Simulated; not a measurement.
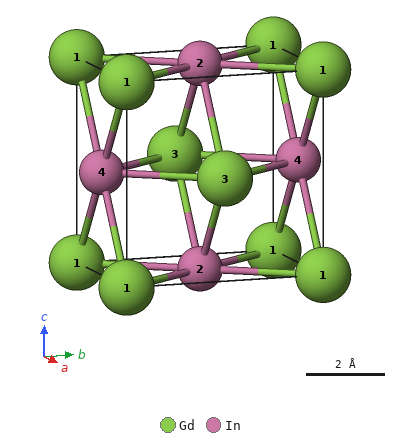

Fig. 1: The structure as given in the input (ball-and-stick view of the reduced cell, seen slightly off an axis; atoms are numbered from 1 in the order of the input). Near neighbours in the crystal (not all of them lie inside the picture): Gd has 8 In at 3.32 Å; In has 8 Gd at 3.32 Å.

Single-point calculation of GdIn

System: GdIn (Pm-3m, 4 atoms in the cell).
Method: DFT PBE+U, scalar-relativistic, plane waves, PAW, Ueff = 5 eV on Gd f, spin-polarised.

It belongs to a series of runs on one base structure; here: coarse mesh, to find the state of the open shells. Figures and captions count atoms from 1; the log counts them from 0 in places.

### The input
```yaml
crystal:
  lattice:
    - [3.829998023, 0.0, 0.0]
    - [0.0, 3.829998023, 3.829998023]
    - [0.0, 0.0, 7.659996046]
  atoms:
    - { symbol: Gd, position: [0.0, 0.0, 0.0], spin: 7.0 }
    - { symbol: In, position: [0.5, 0.5, 0.0] }
    - { symbol: Gd, position: [0.0, 0.0, 0.5], spin: -7.0 }
    - { symbol: In, position: [0.5, 0.5, 0.5] }
basis:
  ecutwfc: 420
  ecutrho_ratio: 4
kpoints:
  mp_grid: { grid: [4, 4, 4] }
hamiltonian:
  xc: pbe
  hubbard: { sites: [{ species: Gd, l: f, u_eff: 5.0 }] }
scf:
  occupations: { method: gaussian, width: 0.05 }
output:
  forces: true
  stress: true
  eigenvalues: true
  populations: true
  hubbard: { sites: [{ species: Gd, l: f }] }
magnetization:
  spin_polarized: true
```

Machine: 4 threads of Intel Xeon (Sapphire Rapids), 16 GiB of memory available, shared host.

Launch command:
```bash
dft run input.yaml --threads 4 --pin off --max-ram 9216MiB --backend cpu --events-out ev --progress --plain --runs-dir out
```

### Log
```
Gd: projections on atomic orbitals take those of the free atom [Kr 4d10] 4f7 5s2 5p6 5d1 6s2, of charge +0.00 (hamiltonian.pseudopotentials.projection_atoms); the dataset's partial waves leave at most 2.5e-4 of an orbital's norm unspanned inside its sphere
In: projections on atomic orbitals take those of the free atom [Kr] 4d10 5s2 5p1, of charge +0.00 (hamiltonian.pseudopotentials.projection_atoms); the dataset's partial waves leave at most 3.8e-6 of an orbital's norm unspanned inside its sphere
Engine: dft, x86_64-unknown-linux-gnu
Pseudopotentials: kind: paw
Pseudopotential: Gd, paw, valence charge 18, recommended cutoff 420 eV (normal), Gd.paw
Pseudopotential: In, paw, valence charge 13, recommended cutoff 420 eV (normal), In.paw
Functional definition: PBE
  parameter kappa = 0.804
  parameter beta = 0.06672455060314922
  exchange = pbe_x(kappa = kappa, mu = beta*pi^2/3)
  correlation = pbe_c(beta = beta)
Crystal: 4 atoms, lattice volume = 112.364 Å³
Basis set: ecut = 420 eV, 2137 PW (Γ), exchange–correlation on 54×80×108 points (8 copies of the dense FFT grid, shifted against one another)
Bands: 46, of which v1, the nominal top of the filled ones, is band 31 counted from 1 (30 counted from 0)
Symmetry: 16 space group operations
Space group: P4/mmm (ITA 123), of the structure as read, at distance tolerance 4.8e-5 Å
Magnetic group: BNS 123.349 (UNI 1009), of the structure as read, at distance tolerance 4.8e-5 Å
k-points: 18 of 64
Non-local potential: Gd, projectors of the file, l = 0: 3, l = 1: 2, l = 2: 2, l = 3: 3
Non-local potential: In, projectors of the file, l = 0: 2, l = 1: 2, l = 2: 2, l = 3: 2
PAW form: soft (Blöchl's): semilocal exchange-correlation on the pseudo side does not see the compensation charge
PAW one-centre angular grid: Gd, 590 points (default); XC on 64 Gauss nodes
PAW one-centre angular grid: In, 590 points (default); XC on 64 Gauss nodes
Initial density: superposition of atomic densities (chi_scale 0.1, normalization cell)
Starting moments: Σ|m| = 14 μB on 2 of 4 sites
Starting magnetic order: antiferromagnet; a translation exchanges its spin sublattices: spin-degenerate at every k-point
Initial wavefunctions: pseudopotential atomic-orbital guess
Functional: x = pbe(κ = 0.804, μ = 0.2195149727645171), c = pbe(β = 0.06672455060314922)
iter 1 solved again at ethr=2.54e-3 eV; its pass at ethr=3.10e-3 eV (dr2=1.57e0 eV) is discarded
SCF iter   1: F=—  HF=-29860.168000 eV  |F-HF|=—  |Δ(HF+E_count)|=         —  Δρ=2.92e-2 (↑2.92e-2 ↓2.92e-2)  dr2=1.58e0  dr2_m=5.46e-1  M=0.000 μB ∫|m|=14.386 μB  β_m=0.30  ethr=2.54e-3  ⟨swp⟩=1.1  Hψ=4061  notcnv=0
Mixer restart at iter 1: flushing history
preconditioner: auto → Kerker (q_TF=auto, 2.471 Å⁻¹)  [metal: Δε(μ)=0.030 eV  Ē_g=13.399 eV  σ=0.050 eV  W_gap=0.32  n_scr=30 (ndim 8)  ℏωp=26.7 eV  f_vac=0.000  D(μ)=3.99/eV (n_scr^D=30)]
spin=Collinear: Kerker preconditioning applied to the charge; magnetization (m = ρ↑ − ρ↓) channel mixes plain (no charge-response kernel on spin).
SCF iter   2: F=—  HF=-29860.753784 eV  |F-HF|=—  |Δ(HF+E_count)|=   5.86e-1  Δρ=2.38e-2 (↑2.38e-2 ↓2.38e-2)  dr2=9.94e-1  dr2_m=3.83e-1  M=0.000 μB ∫|m|=14.500 μB  β_m=0.49  ethr=2.54e-3  ⟨swp⟩=3.1  Hψ=1174  notcnv=0
SCF iter   3: F=—  HF=-29861.843211 eV  |F-HF|=—  |Δ(HF+E_count)|=    1.09e0  Δρ=5.47e-3 (↑5.47e-3 ↓5.47e-3)  dr2=1.40e-1  dr2_m=7.41e-3  M=0.000 μB ∫|m|=14.783 μB  β_m=0.56  ethr=1.60e-3  ⟨swp⟩=3.0  Hψ=2152  notcnv=0  defer=175
SCF iter   4: F=—  HF=-29861.804286 eV  |F-HF|=—  |Δ(HF+E_count)|=   3.89e-2  Δρ=1.92e-3 (↑1.92e-3 ↓1.92e-3)  dr2=7.00e-3  dr2_m=1.79e-3  M=0.000 μB ∫|m|=14.899 μB  β_m=0.77  ethr=2.26e-4  ⟨swp⟩=3.2  Hψ=1729  notcnv=0  defer=174
SCF iter   5: F=—  HF=-29861.828171 eV  |F-HF|=—  |Δ(HF+E_count)|=   2.39e-2  Δρ=9.72e-4 (↑9.72e-4 ↓9.72e-4)  dr2=4.72e-3  dr2_m=2.39e-4  M=0.000 μB ∫|m|=14.930 μB  β_m=0.82  ethr=1.13e-5  ⟨swp⟩=2.2  Hψ=1499  notcnv=0  defer=174
SCF iter   6: F=—  HF=-29861.827963 eV  |F-HF|=—  |Δ(HF+E_count)|=   2.08e-4  Δρ=3.56e-4 (↑3.56e-4 ↓3.56e-4)  dr2=1.80e-4  dr2_m=9.89e-5  M=0.000 μB ∫|m|=14.980 μB  β_m=0.91  ethr=7.61e-6  ⟨swp⟩=2.1  Hψ=1467  notcnv=0  defer=174
SCF iter   7: F=—  HF=-29861.828542 eV  |F-HF|=—  |Δ(HF+E_count)|=   5.80e-4  Δρ=1.57e-4 (↑1.57e-4 ↓1.57e-4)  dr2=7.93e-5  dr2_m=1.43e-5  M=0.000 μB ∫|m|=14.999 μB  β_m=0.95  ethr=2.90e-7  ⟨swp⟩=2.0  Hψ=1517  notcnv=0  defer=174
SCF iter   8: F=—  HF=-29861.828591 eV  |F-HF|=—  |Δ(HF+E_count)|=   4.93e-5  Δρ=4.56e-5 (↑4.56e-5 ↓4.56e-5)  dr2=9.99e-6  dr2_m=9.95e-7  M=0.000 μB ∫|m|=15.002 μB  β_m=0.98  ethr=1.28e-7  ⟨swp⟩=2.0  Hψ=1388  notcnv=0  defer=174
SCF iter   9: F=—  HF=-29861.828596 eV  |F-HF|=—  |Δ(HF+E_count)|=   4.30e-6  Δρ=1.12e-5 (↑1.12e-5 ↓1.12e-5)  dr2=5.91e-7  dr2_m=3.11e-8  M=0.000 μB ∫|m|=15.005 μB  β_m=0.99  ethr=1.61e-8  ⟨swp⟩=2.0  Hψ=1340  notcnv=0  defer=174
SCF iter  10: F=—  HF=-29861.828596 eV  |F-HF|=—  |Δ(HF+E_count)|=   3.17e-7  Δρ=1.86e-6 (↑1.86e-6 ↓1.86e-6)  dr2=8.94e-9  dr2_m=3.26e-10  M=0.000 μB ∫|m|=15.005 μB  β_m=0.92  ethr=9.54e-10  ⟨swp⟩=2.1  Hψ=1396  notcnv=0  defer=174
SCF iter  11: F=-29861.828596 eV  HF=-29861.828596 eV  |F-HF|=7.39e-10  |Δ(HF+E_count)|=   3.03e-9  Δρ=4.96e-7 (↑4.96e-7 ↓4.96e-7)  dr2=1.33e-9  dr2_m=7.68e-11  M=0.000 μB ∫|m|=15.005 μB  ethr=1.44e-11  ⟨swp⟩=10.3  Hψ=4262  notcnv=0
SCF 1 converged in 11 iterations: F = -29861.828596 eV  dr2 = 1.33e-9
  greatest PAW one-centre occupation: 0.999 electrons in one spin orbital (limit 2), on the Gd atom at site 2 (counted from 0), in its partial waves of l = 0
```

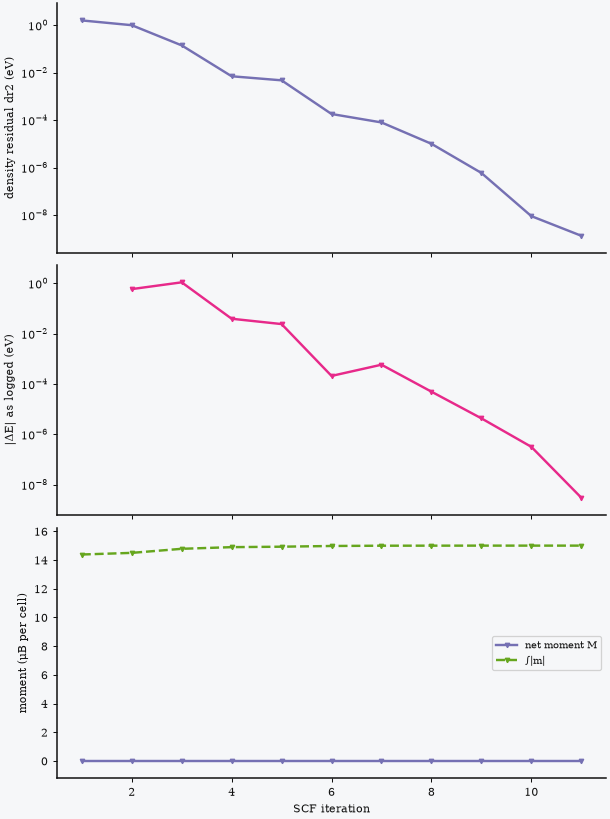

Fig. 2: Convergence of the self-consistent field: density residual dr2, size of the energy change and magnetic moment against the SCF iteration. The residual falls at every step. The net moment stays at 0.0 μB per cell.

```
WARN: an SCF from ferromagnetic starting moments (-7.00, 0.00, -7.00, 0.00 Bohr magnetons, atom by atom) was not made, by what the run has read of turns of its moments that order reads lower: the deck asks for what bars it, or types moments that do (magnetization.spin_polarized, in the input reference, names some of the keys), or the run goes by scf.lower_state_search: light, the default, which as a rule tries one only behind a close that has lost an order of both signs, or on which an open d or half-filled 4f shell of a PAW file has lost a moment that was set nearer to Hund's than to what is left; or, under a Hubbard U, one that names an f shell that the input leaves bare beside given moments, or a larger moment for a shell of low spin that is given one. standard, with a start from the atoms, tries one behind each close (in a relaxation, ahead of its steps or at their end). To set out from that order, type those moments (crystal.atoms[].spin; where shells were raised to Hund's moment, beside crystal.symmetry.detect: false) under scf.lower_state_search: light. The bands of the close that named these starting moments, or of the one ahead of a search that led to it (under cold or Methfessel-Paxton smearing those of the Gaussian ahead of it) read a cost of -9.94 meV for the turn to them, carried on from a small turn
SCF converged after 11 iterations
Magnetization: 0.0000 μB (31.0000 up, 31.0000 down)
Absolute magnetization: 15.0075 μB (∫|ρ↑−ρ↓|, with the PAW one-centre terms)
Spin contamination: 7.2880 ħ² per cell (⟨S²⟩ above its minimum at these occupations)
Per-site moments (μB) at R_I (Å): [(7.243077533307101, 1.368211178549398), (-7.973536642387015e-16, 1.368211178549398), (-7.243077533307101, 1.368211178549398), (8.011268762617138e-16, 1.368211178549398)]
Free energy (F): -29861.828596 eV
Harris-Foulkes:  -29861.828596 eV  (|F-HF|=7.39e-10)
Internal energy: -29861.826411 eV  (E = F + TS)
E sigma→0 (E₀):  -29861.827503 eV
Entropy (-TS):   -0.002185 eV (-0.546 meV/atom)
Fermi energy:    12.035750 eV
--- Per-component energies (eV) ---
  E_band       = -117.782832
  E_kinetic    = 1293.783442
  E_local      = -6204.924884  (includes V_loc(G=0)·N_el)
  E_nonlocal   = 1300.775700
  E_hartree    = 2519.593013
  E_xc         = -900.284272
  E_vxc        = -708.358065  (∫ρ·V_xc dr)
  E_hubbard    = 0.095167  (on-site DFT+U / exact-exchange correction)
  E_vhub       = -34.872302  (the Hubbard potential's part of the band-sum identity)
  E_paw        = -21200.803691  (= ΣΔE_a)
  E_vpaw       = -803.374558  (= ΣTr[D̂ρ^β])
  E_aug_tail   = 0.000053  (compensation charges beyond the density's cutoff)
  E_ewald      = -6670.060937
  E_smearing   = -0.002185  (= −TS)
  E_closure    = 0.000000  (closes the sum)
  Σ components = -29861.828596   (vs F -29861.828596, Δ=0.00e0)
--- Forces (eV/Å), atoms counted from 1 ---
  atom   1  Gd     0.00000000     0.00000000     0.00000000
  atom   2  In     0.00000000    -0.00000000    -0.00000000
  atom   3  Gd     0.00000000     0.00000000    -0.00000000
  atom   4  In     0.00000000     0.00000000    -0.00000000
  max |Σ_I F_I| component: 9.00e-30 eV/Å
--- Stress (GPa, compression-positive) ---
       -0.439959      -0.000000       0.000000
       -0.000000      -0.888156       0.000000
        0.000000       0.000000      -0.888156
  P = ⅓ Tr σ = -0.7388 GPa (-7.388 kbar)
--- Band table (eV; the first three rows and the last of 36) ---
  k-point 0 ↑: bands = ["-33.6680", "-30.4958", "-11.0271", "-11.0271", "-10.9332", "-8.6857", "-8.6857", "-8.5255", "-2.1445", "-2.1278", "-2.1206", "-2.0912", "-2.0912", "-2.0631", "-2.0585", "-2.0528", "-2.0528", "-1.9534", "4.1013", "4.1013", "4.1181", "4.1181", "4.1211", "4.1299", "4.1386", "4.4380", "7.0452", "11.0681", "11.0681", "11.4012", "11.8308", "12.2675", "14.2070", "14.2070", "14.2566", "14.2566", "14.2813", "14.3346", "14.4266", "14.4279", "14.4279", "15.5576", "15.5576", "15.5667", "15.6829", "16.0136"]
  k-point 1 ↑: bands = ["-33.6679", "-30.4958", "-11.0302", "-11.0254", "-10.9340", "-8.6974", "-8.6890", "-8.5273", "-2.1258", "-2.1099", "-2.1018", "-2.0857", "-2.0786", "-2.0696", "-2.0641", "-2.0583", "-2.0506", "-1.9785", "4.1013", "4.1016", "4.1146", "4.1190", "4.1236", "4.1301", "4.1403", "4.8353", "6.8405", "10.1564", "11.1725", "11.7022", "11.7159", "12.8043", "13.4783", "13.6504", "14.2090", "14.2159", "14.2729", "14.3817", "14.4222", "14.4462", "14.5302", "14.5449", "14.7115", "15.7238", "15.7932", "16.2935"]
  k-point 2 ↑: bands = ["-33.6679", "-30.4958", "-11.0333", "-11.0237", "-10.9347", "-8.7089", "-8.6922", "-8.5291", "-2.0930", "-2.0885", "-2.0863", "-2.0845", "-2.0748", "-2.0692", "-2.0624", "-2.0519", "-2.0403", "-2.0391", "4.1014", "4.1018", "4.1121", "4.1199", "4.1255", "4.1304", "4.1425", "5.8192", "5.9064", "10.3958", "11.0038", "11.4082", "11.4474", "12.5488", "13.2969", "13.4799", "13.9766", "14.2129", "14.2809", "14.3104", "14.4199", "14.4276", "14.5010", "14.5581", "14.6932", "15.5277", "16.0182", "16.2720"]
  k-point 17 ↓: bands = ["-33.6587", "-30.4840", "-11.1419", "-11.0098", "-11.0098", "-8.7820", "-8.6584", "-8.6584", "-2.1413", "-2.1326", "-2.0979", "-2.0979", "-2.0942", "-2.0876", "-2.0671", "-2.0671", "-1.9486", "-1.9486", "4.0961", "4.1099", "4.1160", "4.1173", "4.1173", "4.1367", "4.1367", "7.0365", "7.0365", "10.8344", "11.0876", "11.0876", "11.3065", "11.7671", "11.7983", "13.9545", "14.2372", "14.3462", "14.3462", "14.3872", "14.4245", "14.4245", "14.4568", "14.4912", "14.4912", "14.9001", "16.6978", "17.0501"]
Occupation matrices written to [file]
--- Löwdin populations: 4 sites ---
  site symbol       q [e]    m [muB]
     0     Gd     17.5841     7.4692
     1     In     13.3861     0.0000
     2     Gd     17.5841    -7.4692
     3     In     13.3861     0.0000
  spilling = 0.000960 (of n_electrons = 62.000000)
--- Occupation matrices: 2 shells (run DFT+U table (all-electron-ortho-atomic); ε = 1.53e-4) ---
  Gd0 f_4F: site group Oh (m-3m); on the run's cell D4h (4/mmm)
  Gd0 f_4F up     Tr n = 6.9967  λ = 0.999 0.999 0.999 0.999 1.000 1.000 1.000  [xyz 1.00 (A2u 1.00) A2u(1.00)/B1u(1.00) | 3× z3 0.33 (T1u 1.00) T1u(1.00)/Eu(0.67) | 3× z(x2-y2) 0.33 (T2u 1.00) T2u(1.00)/Eu(0.67)]
  Gd0 f_4F dn     Tr n = 0.0158  λ = 0.001 0.001 0.001 0.003 0.003 0.003 0.003  [3× z3 0.33 (T1u 1.00) T1u(1.00)/Eu(0.67) | 2× xyz 0.50 (A2u 0.50) A2u(0.50)/B1u(0.50) | 2× z(x2-y2) 0.50 (T2u 1.00) T2u(1.00)/Eu(1.00)]
  Gd2 f_4F: site group Oh (m-3m); on the run's cell D4h (4/mmm)
  Gd2 f_4F up     Tr n = 0.0158  λ = 0.001 0.001 0.001 0.003 0.003 0.003 0.003  [3× z3 0.33 (T1u 1.00) T1u(1.00)/Eu(0.67) | 2× xyz 0.50 (A2u 0.50) A2u(0.50)/B1u(0.50) | 2× z(x2-y2) 0.50 (T2u 1.00) T2u(1.00)/Eu(1.00)]
  Gd2 f_4F dn     Tr n = 6.9967  λ = 0.999 0.999 0.999 0.999 1.000 1.000 1.000  [xyz 1.00 (A2u 1.00) A2u(1.00)/B1u(1.00) | 3× z3 0.33 (T1u 1.00) T1u(1.00)/Eu(0.67) | 3× z(x2-y2) 0.33 (T2u 1.00) T2u(1.00)/Eu(0.67)]
  Tr n, λ and their labels are of the run-group-symmetrised matrices; stabiliser: 32 of 64 elements of G0×{1,Θ} (closed), max defect 3.8e-15 at τ = 3.2e-5
```

### File populations.tsv
```
# site	symbol	l	j	q_up	q_dn
# orbitals = lowdin
# n_electrons = 62.000000
# spilling = 0.000960
# projection_atom_Gd: [Kr 4d10] 4f7 5s2 5p6 5d1 6s2
# projection_atom_In: [Kr] 4d10 5s2 5p1
0	Gd	0_5S	-	0.974791	0.978432
0	Gd	0_6S	-	0.233631	0.193280
0	Gd	1_5P	-	2.987035	2.980524
0	Gd	2_5D	-	1.333346	0.887161
0	Gd	3_4F	-	6.997846	0.018100
1	In	0_5S	-	0.608007	0.608007
1	In	1_5P	-	1.097478	1.097478
1	In	2_4D	-	4.987563	4.987563
2	Gd	0_5S	-	0.978432	0.974791
2	Gd	0_6S	-	0.193280	0.233631
2	Gd	1_5P	-	2.980524	2.987035
2	Gd	2_5D	-	0.887161	1.333346
2	Gd	3_4F	-	0.018100	6.997846
3	In	0_5S	-	0.608007	0.608007
3	In	1_5P	-	1.097478	1.097478
3	In	2_4D	-	4.987563	4.987563
```

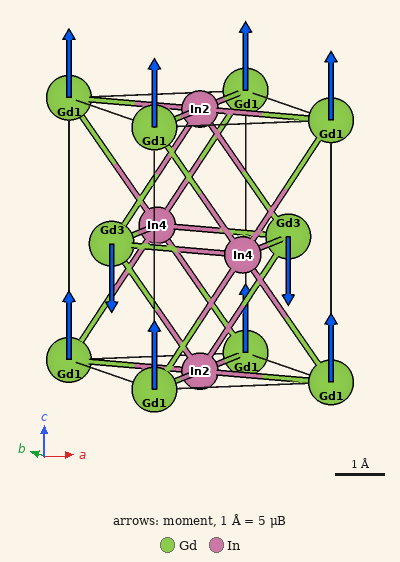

Fig. 3: Magnetic moments of the sites as blue arrows (ball-and-stick view of the reduced cell, seen slightly off an axis; atoms are numbered from 1 in the order of the input); small moments hardly show. The run is collinear, so the axis drawn is arbitrary. Site moments: Gd1 (7.24 μB); Gd3 (−7.24 μB). They are counted near the atoms and needn't add up to the moment of the cell.

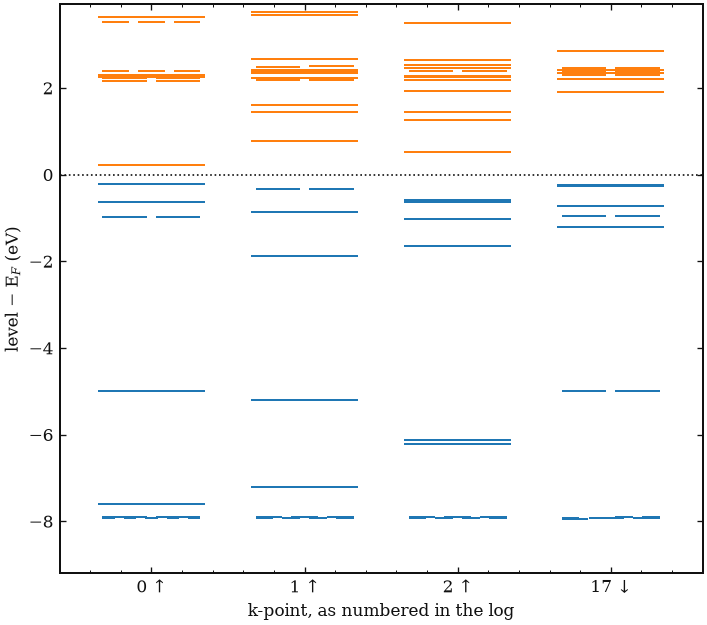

Fig. 4: Kohn–Sham levels near the Fermi level (dotted) at the few k-points that the log prints; levels within 0.02 eV of each other stand side by side. The system is metallic on the full mesh.

### Summary

| quantity | value |
| --- | --- |
| outcome | converged |
| space group (tolerance 0.01 Å) | Pm-3m (221) |
| electrons treated | 62 |
| free energy | −29861.8286 eV |
| Fermi energy | 12.036 eV |
| gap on the k-point mesh | none (metallic) |
| net moment of the cell | 0.00 μB |
| integrated absolute moment | 15.01 μB |
| pressure | −0.74 GPa |
| largest force (length of the vector) | under 0.001 eV/Å |
| wall time | 3.3 s (CPU time 11 s) |
| peak memory | 0.72 GiB |

The electronic state found may not be the lowest one. The program warns: another magnetic order may lie lower. DFT+U on an f shell has many self-consistent states, and spin–orbit coupling is left out here.
